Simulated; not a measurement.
# CH5GaO: molecular dynamics (part 1 of 2)

CH5GaO, computed with RKS BHLYP/def2-SVP.

It belongs to a series of runs on one base structure; here: dynamics from the start.

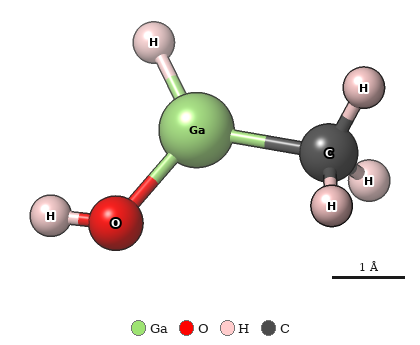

**Figure 1.** The input geometry (ball-and-stick view, seen at a tilt). Sticks mark near contacts.

The input:
```yaml
crystal:
  periodic: [false, false, false]
  atoms:
    - { symbol: Ga, position_ang: [-0.04487, -0.05868, -0.093323] }
    - { symbol: O, position_ang: [0.020163, -0.038999, 1.687766] }
    - { symbol: H, position_ang: [-0.806452, -0.089725, 2.159567] }
    - { symbol: C, position_ang: [1.702489, 0.013042, -0.969673] }
    - { symbol: H, position_ang: [2.012478, -0.997588, -1.255312] }
    - { symbol: H, position_ang: [1.67985, 0.619294, -1.878743] }
    - { symbol: H, position_ang: [2.453366, 0.416417, -0.286525] }
    - { symbol: H, position_ang: [-1.464724, -0.145262, -0.747458] }
basis:
  gaussian: { orbitals: def2-SVP }
hamiltonian:
  xc: { name: BHLYP }
md:
  timestep: 0.5
  n_steps: 150
  ensemble: nvt_nose_hoover
  temperature: 1000.0
  initial_velocities: maxwell_boltzmann
  seed: 708447
  nose_hoover: { tau: 300.0, chain_length: 5 }
```

Run on 1 thread of Arm Neoverse V1, 24 GiB of memory available, shared host.

Command:
```bash
dft run input.yaml --threads 1 --pin off --max-ram 2048MiB --backend cpu --events-out ev --progress --plain --runs-dir out
```

What the program printed:
```
Engine: dft, aarch64-unknown-linux-gnu
Functional definition: BHLYP
  parameter a = 0.5
  exchange = (1 - a)*b88_x + a*exact_x
  correlation = lyp_c
914 factors; integrals over basis functions are off by at most 3.4e-4 eV
mean field evaluation 1: about -55525.8664 eV, gradient 5.8e1 eV
mean field evaluation 2: about -55521.3737 eV, gradient 7.6e1 eV
mean field evaluation 4: about -55532.5719 eV, gradient 2.6e0 eV
mean field evaluation 8: about -55532.6083 eV, gradient 1.7e-1 eV
mean field evaluation 16: about -55532.6083 eV, gradient 3.6e-5 eV
mean field -55532.60831778 eV, -2040.7857143246 hartree, gradient 3.6e-5 eV, S^2 0.000000; 0 other end points of the search recorded, 0 dependent functions left out
the calculation of the forces begins
reference -55532.60847274 eV, -2040.7857200193 hartree; 25, 25 occupied and 60, 60 virtual orbitals, 914 factors
md step     0: t =     0.00 fs  T =  1000.0 K  F+E_penalty+E_count = -55532.60831778 eV  E_kin = 0.775560 eV  conserved = -55531.83275779 eV  (26 SCF iters)
these checks for a lower state are left out or cut short: starts, cluster_reference, orbital_swaps, neighbouring_geometries, increment
914 factors; integrals over basis functions are off by at most 3.4e-4 eV
mean field -55532.58668045 eV, -2040.7849191673 hartree, gradient 1.5e-5 eV, S^2 0.000000; 0 other end points of the search recorded, 0 dependent functions left out
the calculation of the forces begins
reference -55532.58683577 eV, -2040.7849248753 hartree; 25, 25 occupied and 60, 60 virtual orbitals, 914 factors
md step     1: t =     0.50 fs  T =   973.0 K  F+E_penalty+E_count = -55532.58668045 eV  E_kin = 0.754602 eV  conserved = -55531.83207799 eV  (30 SCF iters)
[... from here on the SCF iterations and repeated set-up lines of each step are left out, up to the last step ...]
md step     2: t =     1.00 fs  T =   902.2 K  F+E_penalty+E_count = -55532.53054250 eV  E_kin = 0.699699 eV  conserved = -55531.83084403 eV  (31 SCF iters)
md step     3: t =     1.50 fs  T =   811.0 K  F+E_penalty+E_count = -55532.45854295 eV  E_kin = 0.628977 eV  conserved = -55531.82956639 eV  (30 SCF iters)
md step     4: t =     2.00 fs  T =   724.4 K  F+E_penalty+E_count = -55532.39045258 eV  E_kin = 0.561835 eV  conserved = -55531.82861976 eV  (31 SCF iters)
md step     5: t =     2.50 fs  T =   661.3 K  F+E_penalty+E_count = -55532.34107439 eV  E_kin = 0.512860 eV  conserved = -55531.82821822 eV  (31 SCF iters)
md step     6: t =     3.00 fs  T =   629.6 K  F+E_penalty+E_count = -55532.31667953 eV  E_kin = 0.488257 eV  conserved = -55531.82842872 eV  (31 SCF iters)
md step     7: t =     3.50 fs  T =   625.1 K  F+E_penalty+E_count = -55532.31392872 eV  E_kin = 0.484773 eV  conserved = -55531.82916510 eV  (31 SCF iters)
md step     8: t =     4.00 fs  T =   633.4 K  F+E_penalty+E_count = -55532.32136829 eV  E_kin = 0.491214 eV  conserved = -55531.83016802 eV  (30 SCF iters)
md step     9: t =     4.50 fs  T =   635.3 K  F+E_penalty+E_count = -55532.32371887 eV  E_kin = 0.492726 eV  conserved = -55531.83101303 eV  (31 SCF iters)
md step    10: t =     5.00 fs  T =   615.5 K  F+E_penalty+E_count = -55532.30857679 eV  E_kin = 0.477354 eV  conserved = -55531.83124875 eV  (31 SCF iters)
md step    11: t =     5.50 fs  T =   570.5 K  F+E_penalty+E_count = -55532.27313400 eV  E_kin = 0.442446 eV  conserved = -55531.83072174 eV  (31 SCF iters)
md step    12: t =     6.00 fs  T =   511.0 K  F+E_penalty+E_count = -55532.22607458 eV  E_kin = 0.396274 eV  conserved = -55531.82984129 eV  (30 SCF iters)
md step    13: t =     6.50 fs  T =   453.9 K  F+E_penalty+E_count = -55532.18124027 eV  E_kin = 0.351991 eV  conserved = -55531.82929784 eV  (31 SCF iters)
md step    14: t =     7.00 fs  T =   410.4 K  F+E_penalty+E_count = -55532.14753783 eV  E_kin = 0.318256 eV  conserved = -55531.82933785 eV  (31 SCF iters)
md step    15: t =     7.50 fs  T =   381.2 K  F+E_penalty+E_count = -55532.12513910 eV  E_kin = 0.295617 eV  conserved = -55531.82958713 eV  (31 SCF iters)
md step    16: t =     8.00 fs  T =   362.1 K  F+E_penalty+E_count = -55532.11045159 eV  E_kin = 0.280851 eV  conserved = -55531.82967374 eV  (31 SCF iters)
md step    17: t =     8.50 fs  T =   350.7 K  F+E_penalty+E_count = -55532.10157055 eV  E_kin = 0.272015 eV  conserved = -55531.82963807 eV  (27 SCF iters)
md step    18: t =     9.00 fs  T =   346.4 K  F+E_penalty+E_count = -55532.09823422 eV  E_kin = 0.268643 eV  conserved = -55531.82968399 eV  (31 SCF iters)
md step    19: t =     9.50 fs  T =   347.5 K  F+E_penalty+E_count = -55532.09922816 eV  E_kin = 0.269491 eV  conserved = -55531.82984142 eV  (31 SCF iters)
md step    20: t =    10.00 fs  T =   350.7 K  F+E_penalty+E_count = -55532.10185021 eV  E_kin = 0.271978 eV  conserved = -55531.82998817 eV  (31 SCF iters)
md step    21: t =    10.50 fs  T =   352.8 K  F+E_penalty+E_count = -55532.10349471 eV  E_kin = 0.273586 eV  conserved = -55531.83003845 eV  (31 SCF iters)
md step    22: t =    11.00 fs  T =   352.0 K  F+E_penalty+E_count = -55532.10285829 eV  E_kin = 0.272972 eV  conserved = -55531.83003026 eV  (31 SCF iters)
md step    23: t =    11.50 fs  T =   347.6 K  F+E_penalty+E_count = -55532.09948177 eV  E_kin = 0.269577 eV  conserved = -55531.83006381 eV  (31 SCF iters)
md step    24: t =    12.00 fs  T =   338.4 K  F+E_penalty+E_count = -55532.09245244 eV  E_kin = 0.262448 eV  conserved = -55531.83017926 eV  (31 SCF iters)
md step    25: t =    12.50 fs  T =   322.3 K  F+E_penalty+E_count = -55532.08005142 eV  E_kin = 0.249984 eV  conserved = -55531.83025755 eV  (31 SCF iters)
md step    26: t =    13.00 fs  T =   299.0 K  F+E_penalty+E_count = -55532.06170596 eV  E_kin = 0.231869 eV  conserved = -55531.83004331 eV  (31 SCF iters)
md step    27: t =    13.50 fs  T =   274.0 K  F+E_penalty+E_count = -55532.04166921 eV  E_kin = 0.212509 eV  conserved = -55531.82938200 eV  (31 SCF iters)
md step    28: t =    14.00 fs  T =   261.0 K  F+E_penalty+E_count = -55532.03076112 eV  E_kin = 0.202431 eV  conserved = -55531.82856787 eV  (31 SCF iters)
md step    29: t =    14.50 fs  T =   275.1 K  F+E_penalty+E_count = -55532.04143074 eV  E_kin = 0.213362 eV  conserved = -55531.82832251 eV  (31 SCF iters)
md step    30: t =    15.00 fs  T =   320.1 K  F+E_penalty+E_count = -55532.07711191 eV  E_kin = 0.248275 eV  conserved = -55531.82911040 eV  (30 SCF iters)
md step    31: t =    15.50 fs  T =   381.1 K  F+E_penalty+E_count = -55532.12575718 eV  E_kin = 0.295532 eV  conserved = -55531.83052201 eV  (31 SCF iters)
md step    32: t =    16.00 fs  T =   431.4 K  F+E_penalty+E_count = -55532.16590405 eV  E_kin = 0.334599 eV  conserved = -55531.83163023 eV  (31 SCF iters)
md step    33: t =    16.50 fs  T =   450.0 K  F+E_penalty+E_count = -55532.18040817 eV  E_kin = 0.348963 eV  conserved = -55531.83180177 eV  (31 SCF iters)
md step    34: t =    17.00 fs  T =   432.8 K  F+E_penalty+E_count = -55532.16630185 eV  E_kin = 0.335681 eV  conserved = -55531.83101082 eV  (31 SCF iters)
md step    35: t =    17.50 fs  T =   395.0 K  F+E_penalty+E_count = -55532.13559607 eV  E_kin = 0.306358 eV  conserved = -55531.82965997 eV  (27 SCF iters)
md step    36: t =    18.00 fs  T =   362.7 K  F+E_penalty+E_count = -55532.10914924 eV  E_kin = 0.281260 eV  conserved = -55531.82834101 eV  (31 SCF iters)
md step    37: t =    18.50 fs  T =   361.3 K  F+E_penalty+E_count = -55532.10735205 eV  E_kin = 0.280201 eV  conserved = -55531.82763317 eV  (31 SCF iters)
md step    38: t =    19.00 fs  T =   404.5 K  F+E_penalty+E_count = -55532.14110142 eV  E_kin = 0.313752 eV  conserved = -55531.82786389 eV  (31 SCF iters)
md step    39: t =    19.50 fs  T =   487.9 K  F+E_penalty+E_count = -55532.20677370 eV  E_kin = 0.378387 eV  conserved = -55531.82894029 eV  (31 SCF iters)
md step    40: t =    20.00 fs  T =   590.3 K  F+E_penalty+E_count = -55532.28763209 eV  E_kin = 0.457822 eV  conserved = -55531.83041197 eV  (31 SCF iters)
md step    41: t =    20.50 fs  T =   683.0 K  F+E_penalty+E_count = -55532.36077278 eV  E_kin = 0.529736 eV  conserved = -55531.83169673 eV  (31 SCF iters)
md step    42: t =    21.00 fs  T =   741.1 K  F+E_penalty+E_count = -55532.40628707 eV  E_kin = 0.574735 eV  conserved = -55531.83227924 eV  (31 SCF iters)
md step    43: t =    21.50 fs  T =   753.4 K  F+E_penalty+E_count = -55532.41539050 eV  E_kin = 0.584315 eV  conserved = -55531.83187308 eV  (31 SCF iters)
md step    44: t =    22.00 fs  T =   728.4 K  F+E_penalty+E_count = -55532.39465841 eV  E_kin = 0.564879 eV  conserved = -55531.83064693 eV  (31 SCF iters)
md step    45: t =    22.50 fs  T =   689.3 K  F+E_penalty+E_count = -55532.36300626 eV  E_kin = 0.534608 eV  conserved = -55531.82933420 eV  (31 SCF iters)
md step    46: t =    23.00 fs  T =   660.9 K  F+E_penalty+E_count = -55532.34040875 eV  E_kin = 0.512604 eV  conserved = -55531.82880694 eV  (31 SCF iters)
md step    47: t =    23.50 fs  T =   653.5 K  F+E_penalty+E_count = -55532.33504410 eV  E_kin = 0.506823 eV  conserved = -55531.82928834 eV  (31 SCF iters)
md step    48: t =    24.00 fs  T =   658.7 K  F+E_penalty+E_count = -55532.33993103 eV  E_kin = 0.510881 eV  conserved = -55531.83018370 eV  (31 SCF iters)
md step    49: t =    24.50 fs  T =   659.9 K  F+E_penalty+E_count = -55532.34138153 eV  E_kin = 0.511809 eV  conserved = -55531.83077336 eV  (31 SCF iters)
md step    50: t =    25.00 fs  T =   645.0 K  F+E_penalty+E_count = -55532.32974636 eV  E_kin = 0.500205 eV  conserved = -55531.83081009 eV  (31 SCF iters)
md step    51: t =    25.50 fs  T =   611.8 K  F+E_penalty+E_count = -55532.30365246 eV  E_kin = 0.474508 eV  conserved = -55531.83047914 eV  (31 SCF iters)
md step    52: t =    26.00 fs  T =   566.1 K  F+E_penalty+E_count = -55532.26772840 eV  E_kin = 0.439065 eV  conserved = -55531.83006182 eV  (31 SCF iters)
md step    53: t =    26.50 fs  T =   516.0 K  F+E_penalty+E_count = -55532.22847014 eV  E_kin = 0.400207 eV  conserved = -55531.82972061 eV  (27 SCF iters)
md step    54: t =    27.00 fs  T =   468.9 K  F+E_penalty+E_count = -55532.19159029 eV  E_kin = 0.363625 eV  conserved = -55531.82947666 eV  (31 SCF iters)
md step    55: t =    27.50 fs  T =   430.3 K  F+E_penalty+E_count = -55532.16142479 eV  E_kin = 0.333697 eV  conserved = -55531.82929033 eV  (31 SCF iters)
md step    56: t =    28.00 fs  T =   404.5 K  F+E_penalty+E_count = -55532.14129449 eV  E_kin = 0.313744 eV  conserved = -55531.82916190 eV  (31 SCF iters)
md step    57: t =    28.50 fs  T =   394.4 K  F+E_penalty+E_count = -55532.13339573 eV  E_kin = 0.305888 eV  conserved = -55531.82916640 eV  (31 SCF iters)
md step    58: t =    29.00 fs  T =   399.9 K  F+E_penalty+E_count = -55532.13777576 eV  E_kin = 0.310121 eV  conserved = -55531.82936143 eV  (31 SCF iters)
md step    59: t =    29.50 fs  T =   417.6 K  F+E_penalty+E_count = -55532.15173191 eV  E_kin = 0.323855 eV  conserved = -55531.82963356 eV  (31 SCF iters)
md step    60: t =    30.00 fs  T =   443.2 K  F+E_penalty+E_count = -55532.17161489 eV  E_kin = 0.343700 eV  conserved = -55531.82972580 eV  (31 SCF iters)
md step    61: t =    30.50 fs  T =   475.3 K  F+E_penalty+E_count = -55532.19632946 eV  E_kin = 0.368633 eV  conserved = -55531.82956707 eV  (31 SCF iters)
md step    62: t =    31.00 fs  T =   516.2 K  F+E_penalty+E_count = -55532.22792810 eV  E_kin = 0.400353 eV  conserved = -55531.82951040 eV  (31 SCF iters)
md step    63: t =    31.50 fs  T =   565.4 K  F+E_penalty+E_count = -55532.26646238 eV  E_kin = 0.438511 eV  conserved = -55531.82995806 eV  (31 SCF iters)
md step    64: t =    32.00 fs  T =   613.5 K  F+E_penalty+E_count = -55532.30452429 eV  E_kin = 0.475844 eV  conserved = -55531.83076643 eV  (31 SCF iters)
md step    65: t =    32.50 fs  T =   645.1 K  F+E_penalty+E_count = -55532.32948284 eV  E_kin = 0.500309 eV  conserved = -55531.83134667 eV  (31 SCF iters)
md step    66: t =    33.00 fs  T =   648.6 K  F+E_penalty+E_count = -55532.33204782 eV  E_kin = 0.503011 eV  conserved = -55531.83129912 eV  (31 SCF iters)
md step    67: t =    33.50 fs  T =   624.1 K  F+E_penalty+E_count = -55532.31237333 eV  E_kin = 0.484021 eV  conserved = -55531.83070317 eV  (31 SCF iters)
md step    68: t =    34.00 fs  T =   582.5 K  F+E_penalty+E_count = -55532.27925725 eV  E_kin = 0.451798 eV  conserved = -55531.82989557 eV  (31 SCF iters)
md step    69: t =    34.50 fs  T =   539.6 K  F+E_penalty+E_count = -55532.24518632 eV  E_kin = 0.418513 eV  conserved = -55531.82918911 eV  (31 SCF iters)
md step    70: t =    35.00 fs  T =   509.5 K  F+E_penalty+E_count = -55532.22135560 eV  E_kin = 0.395172 eV  conserved = -55531.82877577 eV  (31 SCF iters)
md step    71: t =    35.50 fs  T =   500.7 K  F+E_penalty+E_count = -55532.21440153 eV  E_kin = 0.388316 eV  conserved = -55531.82875210 eV  (27 SCF iters)
md step    72: t =    36.00 fs  T =   513.6 K  F+E_penalty+E_count = -55532.22473984 eV  E_kin = 0.398339 eV  conserved = -55531.82914337 eV  (30 SCF iters)
md step    73: t =    36.50 fs  T =   540.5 K  F+E_penalty+E_count = -55532.24623426 eV  E_kin = 0.419178 eV  conserved = -55531.82987843 eV  (31 SCF iters)
md step    74: t =    37.00 fs  T =   567.0 K  F+E_penalty+E_count = -55532.26756204 eV  E_kin = 0.439741 eV  conserved = -55531.83072852 eV  (31 SCF iters)
md step    75: t =    37.50 fs  T =   577.4 K  F+E_penalty+E_count = -55532.27607240 eV  E_kin = 0.447787 eV  conserved = -55531.83128200 eV  (31 SCF iters)
md step    76: t =    38.00 fs  T =   562.5 K  F+E_penalty+E_count = -55532.26423782 eV  E_kin = 0.436243 eV  conserved = -55531.83108117 eV  (31 SCF iters)
md step    77: t =    38.50 fs  T =   528.0 K  F+E_penalty+E_count = -55532.23630426 eV  E_kin = 0.409478 eV  conserved = -55531.82999869 eV  (31 SCF iters)
md step    78: t =    39.00 fs  T =   495.3 K  F+E_penalty+E_count = -55532.20949970 eV  E_kin = 0.384141 eV  conserved = -55531.82861451 eV  (31 SCF iters)
md step    79: t =    39.50 fs  T =   490.2 K  F+E_penalty+E_count = -55532.20485278 eV  E_kin = 0.380198 eV  conserved = -55531.82799096 eV  (31 SCF iters)
md step    80: t =    40.00 fs  T =   523.9 K  F+E_penalty+E_count = -55532.23158412 eV  E_kin = 0.406286 eV  conserved = -55531.82871807 eV  (31 SCF iters)
md step    81: t =    40.50 fs  T =   582.7 K  F+E_penalty+E_count = -55532.27866704 eV  E_kin = 0.451892 eV  conserved = -55531.83028744 eV  (31 SCF iters)
md step    82: t =    41.00 fs  T =   637.2 K  F+E_penalty+E_count = -55532.32217973 eV  E_kin = 0.494167 eV  conserved = -55531.83162876 eV  (31 SCF iters)
md step    83: t =    41.50 fs  T =   661.2 K  F+E_penalty+E_count = -55532.34109750 eV  E_kin = 0.512781 eV  conserved = -55531.83204415 eV  (31 SCF iters)
md step    84: t =    42.00 fs  T =   645.4 K  F+E_penalty+E_count = -55532.32818931 eV  E_kin = 0.500509 eV  conserved = -55531.83152115 eV  (30 SCF iters)
md step    85: t =    42.50 fs  T =   598.6 K  F+E_penalty+E_count = -55532.29080127 eV  E_kin = 0.464276 eV  conserved = -55531.83047365 eV  (31 SCF iters)
md step    86: t =    43.00 fs  T =   540.8 K  F+E_penalty+E_count = -55532.24477386 eV  E_kin = 0.419414 eV  conserved = -55531.82940943 eV  (31 SCF iters)
md step    87: t =    43.50 fs  T =   492.5 K  F+E_penalty+E_count = -55532.20655762 eV  E_kin = 0.381977 eV  conserved = -55531.82872139 eV  (31 SCF iters)
md step    88: t =    44.00 fs  T =   467.5 K  F+E_penalty+E_count = -55532.18693295 eV  E_kin = 0.362560 eV  conserved = -55531.82860042 eV  (31 SCF iters)
md step    89: t =    44.50 fs  T =   468.3 K  F+E_penalty+E_count = -55532.18787183 eV  E_kin = 0.363159 eV  conserved = -55531.82902605 eV  (27 SCF iters)
md step    90: t =    45.00 fs  T =   486.6 K  F+E_penalty+E_count = -55532.20279829 eV  E_kin = 0.377399 eV  conserved = -55531.82980123 eV  (31 SCF iters)
md step    91: t =    45.50 fs  T =   507.6 K  F+E_penalty+E_count = -55532.21977241 eV  E_kin = 0.393676 eV  conserved = -55531.83059116 eV  (31 SCF iters)
md step    92: t =    46.00 fs  T =   516.4 K  F+E_penalty+E_count = -55532.22688712 eV  E_kin = 0.400489 eV  conserved = -55531.83098938 eV  (31 SCF iters)
md step    93: t =    46.50 fs  T =   506.1 K  F+E_penalty+E_count = -55532.21856572 eV  E_kin = 0.392543 eV  conserved = -55531.83071272 eV  (31 SCF iters)
md step    94: t =    47.00 fs  T =   482.7 K  F+E_penalty+E_count = -55532.19954260 eV  E_kin = 0.374401 eV  conserved = -55531.82992757 eV  (31 SCF iters)
md step    95: t =    47.50 fs  T =   460.9 K  F+E_penalty+E_count = -55532.18191251 eV  E_kin = 0.357470 eV  conserved = -55531.82932081 eV  (31 SCF iters)
md step    96: t =    48.00 fs  T =   451.7 K  F+E_penalty+E_count = -55532.17488430 eV  E_kin = 0.350354 eV  conserved = -55531.82949882 eV  (31 SCF iters)
md step    97: t =    48.50 fs  T =   452.5 K  F+E_penalty+E_count = -55532.17611000 eV  E_kin = 0.350909 eV  conserved = -55531.83025988 eV  (31 SCF iters)
md step    98: t =    49.00 fs  T =   449.8 K  F+E_penalty+E_count = -55532.17450307 eV  E_kin = 0.348834 eV  conserved = -55531.83082054 eV  (31 SCF iters)
md step    99: t =    49.50 fs  T =   433.2 K  F+E_penalty+E_count = -55532.16141734 eV  E_kin = 0.335945 eV  conserved = -55531.83071427 eV  (31 SCF iters)
md step   100: t =    50.00 fs  T =   403.5 K  F+E_penalty+E_count = -55532.13776225 eV  E_kin = 0.312943 eV  conserved = -55531.83014830 eV  (31 SCF iters)
md step   101: t =    50.50 fs  T =   370.4 K  F+E_penalty+E_count = -55532.11150584 eV  E_kin = 0.287306 eV  conserved = -55531.82961040 eV  (31 SCF iters)
md step   102: t =    51.00 fs  T =   344.0 K  F+E_penalty+E_count = -55532.09069903 eV  E_kin = 0.266801 eV  conserved = -55531.82938473 eV  (31 SCF iters)
md step   103: t =    51.50 fs  T =   329.0 K  F+E_penalty+E_count = -55532.07903007 eV  E_kin = 0.255155 eV  conserved = -55531.82943475 eV  (31 SCF iters)
md step   104: t =    52.00 fs  T =   325.0 K  F+E_penalty+E_count = -55532.07597668 eV  E_kin = 0.252023 eV  conserved = -55531.82958459 eV  (31 SCF iters)
md step   105: t =    52.50 fs  T =   329.0 K  F+E_penalty+E_count = -55532.07918551 eV  E_kin = 0.255159 eV  conserved = -55531.82973013 eV  (31 SCF iters)
md step   106: t =    53.00 fs  T =   337.8 K  F+E_penalty+E_count = -55532.08607837 eV  E_kin = 0.261965 eV  conserved = -55531.82989287 eV  (30 SCF iters)
md step   107: t =    53.50 fs  T =   347.6 K  F+E_penalty+E_count = -55532.09382765 eV  E_kin = 0.269580 eV  conserved = -55531.83010530 eV  (27 SCF iters)
md step   108: t =    54.00 fs  T =   354.5 K  F+E_penalty+E_count = -55532.09927590 eV  E_kin = 0.274968 eV  conserved = -55531.83024598 eV  (30 SCF iters)
md step   109: t =    54.50 fs  T =   357.1 K  F+E_penalty+E_count = -55532.10096921 eV  E_kin = 0.276943 eV  conserved = -55531.83004829 eV  (30 SCF iters)
md step   110: t =    55.00 fs  T =   360.4 K  F+E_penalty+E_count = -55532.10282987 eV  E_kin = 0.279508 eV  conserved = -55531.82942819 eV  (30 SCF iters)
md step   111: t =    55.50 fs  T =   376.6 K  F+E_penalty+E_count = -55532.11469217 eV  E_kin = 0.292053 eV  conserved = -55531.82883384 eV  (31 SCF iters)
md step   112: t =    56.00 fs  T =   416.0 K  F+E_penalty+E_count = -55532.14529615 eV  E_kin = 0.322622 eV  conserved = -55531.82896531 eV  (30 SCF iters)
md step   113: t =    56.50 fs  T =   475.4 K  F+E_penalty+E_count = -55532.19225487 eV  E_kin = 0.368704 eV  conserved = -55531.82995146 eV  (31 SCF iters)
md step   114: t =    57.00 fs  T =   536.1 K  F+E_penalty+E_count = -55532.24037591 eV  E_kin = 0.415779 eV  conserved = -55531.83112210 eV  (31 SCF iters)
md step   115: t =    57.50 fs  T =   575.5 K  F+E_penalty+E_count = -55532.27140036 eV  E_kin = 0.446342 eV  conserved = -55531.83172251 eV  (30 SCF iters)
```

Timing: the BHLYP/def2-SVP dynamics run behind this (8 atoms in its input) took 9.4 min of wall time on one thread of Arm Neoverse V1. The machine was shared, and the program was a development build.
